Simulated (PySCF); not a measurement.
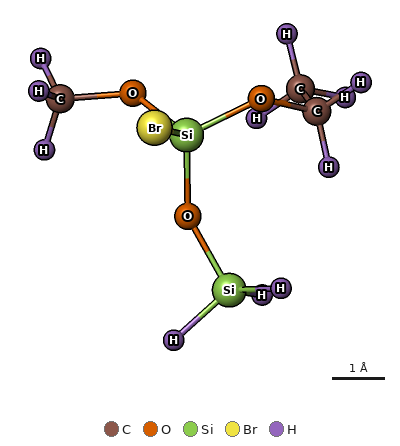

Figure 1. The structure as given in the input (ball-and-stick view, seen at a tilt). Bond lengths as drawn: Br–Si 2.18 Å, C–C 1.52 Å, C–H 1.09 to 1.10 Å, C–O 1.40 Å, H–Si 1.46 Å and O–Si 1.60 to 1.63 Å.

## NMR shielding calculation of C₃H₁₁BrO₃Si₂

The run: NMR shielding calculation of C₃H₁₁BrO₃Si₂. Method and program: GIAO PBE0/6-31G* NMR shielding, non-relativistic, gas phase (PySCF 2.14.0).

The geometry comes from this level: GFN2-xTB. Figures and captions count atoms from 1; the log counts them from 0 in places.

Input:
```
{"job": {"xc": "PBE0", "basis": "6-31G*", "kind": "nmr", "pop": false}, "charge": 0, "multiplicity": 1}
C      2.199651    -1.120557     0.397366
C      2.103643     0.168967    -0.397237
O      1.025503     0.159086    -1.291784
Si    -0.536287     0.160383    -0.942424
Br    -1.445309     1.123307    -2.671592
O     -1.088569    -1.341717    -0.805234
C     -2.423129    -1.770304    -0.805167
O     -0.922538     1.031770     0.356712
Si    -0.619052     2.331578     1.290733
H      2.283885    -1.966535    -0.280319
H      3.069824    -1.093203     1.047699
H      1.303559    -1.249069     1.000648
H      1.987293     1.024160     0.282238
H      2.998892     0.320357    -1.007620
H     -2.941579    -1.403825    -1.694855
H     -2.942517    -1.405615     0.083059
H     -2.416331    -2.859558    -0.808227
H     -1.954469     2.779102     1.663154
H      0.130969     3.311606     0.507360
H      0.181414     1.810746     2.398998
```

The first line tells a small driver script what to run in PySCF; the rest is the geometry in Å.

Launched with:
```bash
OMP_NUM_THREADS=1 python <driver script> task.json out
```

What the program printed:
```
coarse grid: 78432 points
cycle   1  E = -3498.4553539618  dE =  2.171e-01  |g| = 1.060e+00  |ddm| = 4.116e+00
cycle   2  E = -3498.2207653908  dE =  2.346e-01  |g| = 1.532e+00  |ddm| = 2.102e+00
cycle   3  E = -3498.6654329136  dE = -4.447e-01  |g| = 1.000e-01  |ddm| = 1.351e+00
cycle   4  E = -3498.6674490785  dE = -2.016e-03  |g| = 4.899e-02  |ddm| = 1.615e-01
cycle   5  E = -3498.6679713480  dE = -5.223e-04  |g| = 1.041e-02  |ddm| = 4.974e-02
cycle   6  E = -3498.6679870283  dE = -1.568e-05  |g| = 5.468e-03  |ddm| = 1.261e-02
cycle   7  E = -3498.6679924329  dE = -5.405e-06  |g| = 3.442e-04  |ddm| = 4.193e-03
final grid: 163272 points
cycle   8  E = -3498.6679880027  dE = -9.005e-08  |g| = 3.991e-04  |ddm| = 1.990e-03
cycle   9  E = -3498.6679879812  dE =  2.150e-08  |g| = 5.386e-04  |ddm| = 8.923e-04
cycle  10  E = -3498.6679880369  dE = -5.571e-08  |g| = 7.474e-05  |ddm| = 4.642e-04
cycle  11  E = -3498.6679880380  dE = -1.115e-09  |g| = 7.919e-06  |ddm| = 7.492e-05
cycle  12  E = -3498.6679880380  dE =  4.547e-12  |g| = 3.095e-06  |ddm| = 1.282e-05
```

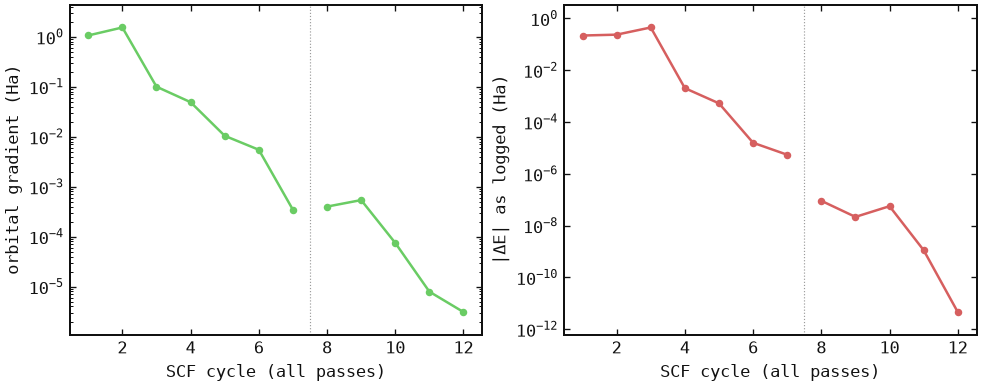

Figure 2. Convergence of the self-consistent field: orbital gradient and size of the energy change against the SCF cycle. The dotted line marks the change from a coarse to the final integration grid. The first 7 cycles use a coarse grid, the final grid takes over at cycle 8, and the field converges after 12 cycles in all.

```
converged SCF energy = -3498.6679880380

GIAO shielding tensors (ppm)
atom      isotropic    diamagn.    paramagn.     s11        s22        s33       span
  0 C      175.380     251.239     -75.860    157.515    175.186    193.438     35.923
  1 C      137.109     242.391    -105.282    107.294    126.359    177.675     70.381
  2 O      267.408     391.608    -124.199    224.805    272.888    304.532     79.727
  3 Si     457.796     883.151    -425.355    437.426    459.385    476.576     39.150
  4 Br    2725.356    3126.174    -400.818   2518.018   2676.955   2981.094    463.076
  5 O      287.948     395.279    -107.332    217.890    299.817    346.137    128.247
  6 C      146.307     242.098     -95.792    121.575    124.505    192.840     71.265
  7 O      282.917     398.405    -115.489    237.638    283.197    327.916     90.277
  8 Si     425.193     882.213    -457.020    392.848    402.513    480.218     87.370
  9 H       30.827      30.820       0.007     27.454     29.203     35.826      8.372
 10 H       31.478      30.439       1.039     27.548     28.261     38.626     11.079
 11 H       31.051      32.875      -1.824     26.960     32.387     33.806      6.845
 12 H       28.147      31.877      -3.730     23.037     28.664     32.740      9.704
 13 H       28.263      29.779      -1.516     22.795     27.825     34.169     11.374
 14 H       28.556      27.767       0.789     23.150     28.028     34.489     11.339
 15 H       28.701      28.712      -0.010     23.961     26.593     35.550     11.589
 16 H       28.660      28.135       0.525     23.886     26.348     35.745     11.859
 17 H       26.966      29.228      -2.262     22.754     25.134     33.009     10.255
 18 H       26.790      30.044      -3.255     23.074     25.542     31.754      8.680
 19 H       26.886      30.957      -4.071     22.755     25.584     32.319      9.563
```

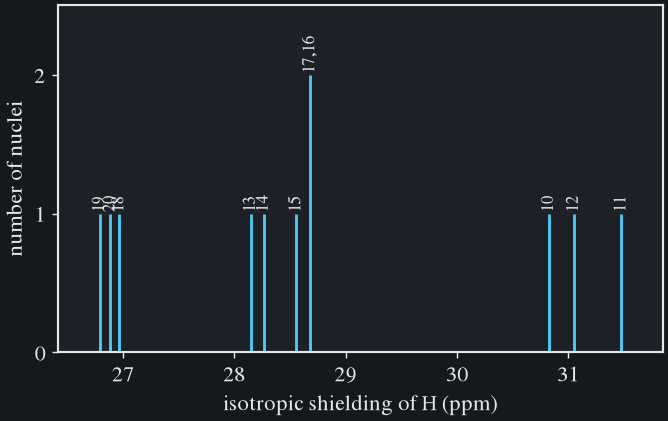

Figure 3. Isotropic shieldings of the hydrogen nuclei in this fixed geometry, labelled by atom number; shielding grows to the right, so chemical shift grows to the left. The least shielded is H19 (26.8 ppm), the most shielded H11 (31.5 ppm).

Summary:

```csv
quantity,value
outcome,converged
total energy,−3498.667988 hartree
HOMO,−8.00 eV
LUMO,0.18 eV
dipole moment,2.86 D
"isotropic shielding, C",137.1 to 175.4 ppm
"isotropic shielding, O",267.4 to 287.9 ppm
"isotropic shielding, Si",425.2 to 457.8 ppm
"isotropic shielding, Br",2725.4 ppm
"isotropic shielding, H",26.8 to 31.5 ppm
hardware,"1 CPU thread, shared host"
wall time,30 s
peak memory,0.96 GiB
```

Remarks:

Spin–orbit coupling is left out, which matters for the heavy atoms.

Hardware: one thread of Arm Neoverse V2. The machine was shared with other jobs.
